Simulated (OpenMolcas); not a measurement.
## PH: single-point calculation

- system: PH, SMILES [PH]
- method: NEVPT2/6-31G* (OpenMolcas 26.06)

The geometry is that of the parent species in another charge or spin state. The geometry comes from this level: PBE0-D4/def2-TZVP.

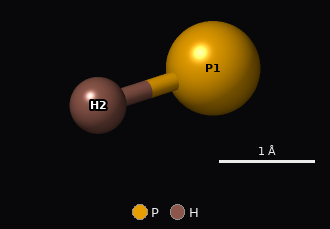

Figure 1. The input geometry (ball-and-stick view, seen at a tilt; atoms are numbered from 1 in the order of the input). Bond lengths as drawn: H–P 1.43 Å.

### Input file
```
* HP NEVPT2
&GATEWAY
BasLib
$CurrDir
Coord
struct.xyz
Basis
6-31Gs
Group
NoSym
&SEWARD
&RASSCF
FileOrb
$CurrDir/step2.RasOrb
Spin
1
Nactel
6 0 0
Inactive
5
Ras2
5
OrbListing
Nothing
&CASPT2
PC-NEVPT2
Frozen
5
```

### File struct.xyz
```
2

P      0.000000     0.000000    -0.014610
H      0.000000     0.000000     1.413680
```

Run on 1 thread of Arm Neoverse V1, 24 GiB of memory available, shared host.

Run as:
```bash
export MOLCAS_MEM=1860
pymolcas step6.input > step6.log
```

### What the program printed
```
--- Start Module: gateway ---

                                              &GATEWAY

                       available to each process: 1.9 GB of memory, 1 thread

 Basis Set     1 Label: P.6-31GS
 Basis set is read from library:.
 basistype.tbl is not found

 Basis Set     2 Label: H.6-31GS
 Basis set is read from library:.
 basistype.tbl is not found

++    Symmetry information:
      ---------------------

                    Character Table for C1

                             E
                    a        1  x, y, xy, Rz, z, xz, Ry, yz, Rx, I
--

++    Basis set information:
      ----------------------

      Basis set label: P.6-31GS.........

      Electronic valence basis set:
      ------------------
      Associated Effective Charge  15.000000 au
      Associated Actual Charge     15.000000 au
      Nuclear Model: Point charge

      Shell  nPrim  nBasis  Cartesian Spherical Contaminant
         s      16       4        X
         p      10       3        X
         d       1       1                 X

      Basis set label: H.6-31GS.........

      Electronic valence basis set:
      ------------------
      Associated Effective Charge   1.000000 au
      Associated Actual Charge      1.000000 au
      Nuclear Model: Point charge

      Shell  nPrim  nBasis  Cartesian Spherical Contaminant
         s       4       2        X
--

++    Molecular structure info:
      -------------------------

                    ************************************************
                    **** Cartesian Coordinates / bohr, angstrom ****
                    ************************************************

     Center  Label                x              y              z                     x              y              z
        1      P1               0.000000       0.000000      -0.027609              0.000000       0.000000      -0.014610
        2      H2               0.000000       0.000000       2.671468              0.000000       0.000000       1.413680
--

            Nuclear Potential Energy              5.55745553 au

--- Stop Module: gateway /rc=_RC_ALL_IS_WELL_ ---

--- Start Module: seward ---

                                              &SEWARD

                       available to each process: 1.9 GB of memory, 1 thread

               SEWARD will generate:
                  Multipole Moment integrals up to order  2
                  Kinetic Energy integrals
                  Nuclear Attraction integrals (point charge)
                  One-Electron Hamiltonian integrals
                  Velocity integrals
                  Orbital angular momentum around (  0.0000   0.0000   0.0574 )
                  Velocity quadrupole around (  0.0000   0.0000   0.0574 )
                  Two-Electron Repulsion integrals

                   Integrals are discarded if absolute value <: 1.00E-14
                   Integral cutoff threshold is set to       <: 1.00E-16

            Nuclear Potential Energy              5.55745553 au

      Basis set specifications :
      Symmetry species         a
      Basis functions           20

--- Stop Module: seward /rc=_RC_ALL_IS_WELL_ ---

--- Start Module: rasscf ---

                                              &RASSCF

                       available to each process: 1.9 GB of memory, 1 thread

      Header of the ONEINT file:
      --------------------------

      OrdInt status: non-squared

      Cartesian coordinates in angstrom:
      -----------------------------------------------------
      No.  Label        X            Y            Z
      -----------------------------------------------------
       1   P1         0.00000000   0.00000000  -0.01461000
       2   H2         0.00000000   0.00000000   1.41368000
      -----------------------------------------------------
      Nuclear repulsion energy =    5.55745553

++    Wave function specifications:
      -----------------------------

      Number of closed shell electrons          10
      Number of electrons in active shells       6
      Max number of holes in RAS1 space          0
      Max nr of electrons in RAS3 space          0
      Number of inactive orbitals                5
      Number of active orbitals                  5
      Number of secondary orbitals              10
      Spin quantum number                      0.0
      State symmetry                             1
--

++    Orbital specifications:
      -----------------------

      Symmetry species                           1
                                                 a
      Frozen orbitals                            0
      Inactive orbitals                          5
      Active orbitals                            5
      RAS1 orbitals                              0
      RAS2 orbitals                              5
      RAS3 orbitals                              0
      Secondary orbitals                        10
      Deleted orbitals                           0
      Number of basis functions                 20
--

++    CI expansion specifications:
      ----------------------------

      Number of CSFs                            50
      Number of spin combinations               55
      Number of determinants                   100
      Number of root(s) required                 1
      Root chosen for geometry opt.              1
      CI root used                               1

      highest root included in the CI            1
      max. size of the explicit Hamiltonian     50
--

++    Optimization specifications:
      ----------------------------

      RASSCF algorithm: Conventional
      Maximum number of macro iterations       200
      Maximum number of SX iterations          100
      Threshold for RASSCF energy            1.000E-08
      Threshold for max MO rotation          1.000E-01
      Threshold for max BLB element          1.000E-04
      Level shift parameter                  5.000E-01
      Make Quasi-Newton update
--

      The MO-coefficients are taken from the file:
      step2.RasOrb
      Title: RASSCF average (pseudo-natural) orbitals

      Total molecular charge    0.00

      ************************************************************************************************************************
      *                                            Wave function control section                                             *
      ************************************************************************************************************************

                                         RASSCF iterations: Energy and convergence statistics
                                         ----------------------------------------------------

          iter iter root      energy       change     param      element    value   shift minimum  type update hh:mm:ss
 Nr of preliminary CI iterations:   1
        1   1    3    1  -341.22773977    0.00E+00   1.71E-05    7  12 1 -2.96E-06   0.00   0.00    SX    NO    0:00:00
        2   1    3    1  -341.22773977   -3.69E-11  -7.27E-06    7  12 1 -1.29E-06   0.00   0.00    SX    NO    0:00:00
        3   1    2    1  -341.22773977   -6.48E-12  -3.11E-06    7  12 1 -5.44E-07   0.00   0.00    SX    NO    0:00:00
        4   1    2    1  -341.22773977   -1.99E-12  -1.35E-06    7  12 1 -2.31E-07   0.00   0.00    SX    NO    0:00:00
      Convergence after  4 iterations
        5   1    2    1  -341.22773977   -5.68E-13  -1.35E-06    7  12 1 -1.04E-07   0.00   0.00    SX    NO    0:00:00

      ************************************************************************************************************************
                                                      Wave function printout:
                       occupation of active orbitals, and spin coupling of open shells (u,d: Spin up or down)
      ************************************************************************************************************************

      Note: transformation to natural orbitals
      has been made, which may change the order of the CSFs.

      printout of CI-coefficients larger than  0.05 for root  1
      energy=    -341.227740
      conf/sym  11111     Coeff  Weight
             1  22200   0.69633 0.48487
             2  22ud0  -0.13305 0.01770
             3  22020  -0.69633 0.48487
            26  20202  -0.07729 0.00597
            28  20022   0.07729 0.00597

      Natural orbitals and occupation numbers for root  1
      sym 1:   1.999216   1.975666   1.000000   1.000000   0.025118

      ************************************************************************************************************************
      *                                                    Final results                                                     *
      ************************************************************************************************************************

++    Final optimization conditions:
      ------------------------------

      Average CI energy                            -341.22773977
      RASSCF energy for state  1                   -341.22773977
      Super-CI energy                                -0.00000000
      RASSCF energy change                           -0.00000000
      Max change in MO coefficients              -1.875E-06
      Max non-diagonal density matrix element    -1.354E-06
      Maximum BLB matrix element                 -1.038E-07
      (orbital pair   7,  12 in symmetry   1)
      Norm of electronic gradient            1.665E-07
--

      Final state energy(ies):
      ------------------------

::    RASSCF root number  1 Total energy:   -341.22773977
      Von Neumann Entropy (Root   1) =  1.09732

      Mulliken population analysis for root number:  1
      -----------------------------------------------

++    Molecular charges:
      ------------------

      Mulliken charges per centre
      ---------------------------

                P1      H2
      Total   14.9666  1.0334

      N-E      0.0334 -0.0334

      Total electronic charge=   16.000000

      Total            charge=   -0.000000
--

      Expectation values of various properties for root number:  1
      -----------------------------------------------------------

++    Molecular properties:
      ---------------------

      Charge (e):
                      =   -0.0000
      Dipole Moment (debye):
      Origin of the operator (angstrom)=    0.0000    0.0000    0.0304
                   X=  4.2215E-14               Y= -1.7224E-13               Z=  7.0989E-01           Total=  7.0989E-01
      Quadrupole Moment (debye*angstrom):
      Origin of the operator (angstrom)=    0.0000    0.0000    0.0304
                  XX= -1.4497E+01              XY=  5.0385E-07              XZ=  1.3968E-14              YY= -1.4497E+01
                  YZ=  1.2248E-13              ZZ= -1.4205E+01
      In traceless form (debye*angstrom)
                  XX= -1.4603E-01              XY=  7.5577E-07              XZ=  2.0952E-14              YY= -1.4603E-01
                  YZ=  1.8371E-13              ZZ=  2.9206E-01
--

      Average orbitals are written to the RASORB file
      Natural orbitals for root   1 are written to the RASORB.1 file
      Spin density orbitals for root   1 are written to the SPDORB.1 file

--- Stop Module: rasscf /rc=_RC_ALL_IS_WELL_ ---

--- Start Module: caspt2 ---

                                              &CASPT2

                       available to each process: 1.9 GB of memory, 1 thread

 ###############################################################################
 ###    WARNING: User changed nr of frozen orbitals.                         ###
 ###############################################################################

++    Wave function specifications:
      -----------------------------

      Number of closed shell electrons           0
      Number of electrons in active shells       6
      Max number of holes in RAS1 space          0
      Max number of electrons in RAS3 space      0
      Number of inactive orbitals                0
      Number of active orbitals                  5
      Number of secondary orbitals              10
      Spin quantum number                      0.0
      State symmetry                             1
      Number of CSFs                            50
      Number of CASSCF root(s) available         1
      NEVPT2 state passed to geometry opt.       1
      A file JOBMIX will be created
      This is a CASSCF or RASSCF reference function
--

++    Orbital specifications:
      -----------------------

      Symmetry species                           1
                                                 a
      Frozen orbitals                            5
      Inactive orbitals                          0
      Active orbitals                            5
      Secondary orbitals                        10
      Deleted orbitals                           0
      Number of basis functions                 20
--

++    NEVPT2 specifications:
      ----------------------

      Type of calculation                        SS-NEVPT2
      Internal contraction for energies          partially and strongly contracted
                                                 (PC-NEVPT2 and SC-NEVPT2)
      Denominator threshold for SC-NEVPT2        1.00E-09
      Fock operator                              state-specific
      0th-order Hamiltonian                      DYALL
      IPEA shift                                 0.00
      Real shift                                 0.00
      Imaginary shift                            0.00
      The input orbitals will be transformed to quasi-canonical
--

--------------------------------------------------------------------------------
 Estimated memory requirements:
  POLY3 :                   252780
  RHS:                      260825
  SIGMA :                   255000
  PRPCTL:                        0
 Available workspace:    232489109

++ NEVPT2 computation for group   1

********************************************************************************
 Multi-State initialization phase begins for group   1
--------------------------------------------------------------------------------
********************************************************************************
 Compute H0 matrices for state    1
--------------------------------------------------------------------------------
--------------------------------------------------------------------------------
 H0 matrices have been computed.

********************************************************************************
  NEVPT2 EQUATION SOLUTION
--------------------------------------------------------------------------------

  Total nr of NEVPT2 parameters:
   Before reduction:        2525
   After  reduction:        1680

 Variance of |WF0>:       0.1420547786
-----------------------------------------------------------------------------------------------------------------------------

  FINAL PC-NEVPT2 RESULT:

      Reference energy:        -341.2277397710
      E2 (Non-variational):      -0.0606781216
      E2 (Variational):          -0.0606781216
      Total energy:            -341.2884178926
      Residual norm:              0.0000000000
      Reference weight:           0.97270

      Contributions to the PC-NEVPT2 correlation energy
      Active & Virtual Only:         -0.0606781216
      One Inactive Excited:           0.0000000000
      Two Inactive Excited:           0.0000000000

  FINAL SC-NEVPT2 RESULT:

      Reference energy:        -341.2277397710
      E2 (Non-variational):      -0.0602020986
      E2 (Variational):          -0.0602020986
      Total energy:            -341.2879418696
      Residual norm:              0.0000000000
      Reference weight:           0.97340

      Contributions to the SC-NEVPT2 correlation energy
      Active & Virtual only:         -0.0602020986
      One Inactive Excited:           0.0000000000
      Two Inactive Excited:           0.0000000000

++ Denominators, etc.
--------------------------------------------------------------------------------------------------------------
 Report on small energy denominators, large coefficients, and large energy contributions.
CASE  SYMM ACTIVE-MIX  NON-ACTIVE INDICES          DENOMINATOR     RHS VALUE       COEFFICIENT     CONTRIBUTION
ATVX     1  Mu1.0021  Se1.016                       1.96266544      0.05456672     -0.02780236     -0.00151708
ATVX     1  Mu1.0022  Se1.017                       1.96266564      0.05456687     -0.02780243     -0.00151709
ATVX     1  Mu1.0005  Se1.019                       1.39435555     -0.05040855      0.03615186     -0.00182236
ATVX     1  Mu1.0015  Se1.019                       1.79531995      0.15258804     -0.08499212     -0.01296878
BVATP    1  Mu1.0001  Se1.014 Se1.013               2.00218060     -0.05280922      0.02637585     -0.00139289
--

   (Skipping property calculation,
    use PROP keyword to activate)
--

  Total PC-NEVPT2 energies:
::    PC-NEVPT2 Root  1     Total energy:   -341.28841789

  A NEW JOBIPH FILE NAMED 'JOBMIX' IS PREPARED.
********************************************************************************
--- Stop Module: caspt2 /rc=_RC_ALL_IS_WELL_ ---

.##################.
.# Happy landing! #.
.##################.

    Timing: Wall=1.47 User=1.07 System=0.39
```

### Summary

- outcome: converged
- total energy: −341.288418 hartree
- basis functions: 20
- wall time: 1.7 s
- peak memory: 0.37 GiB
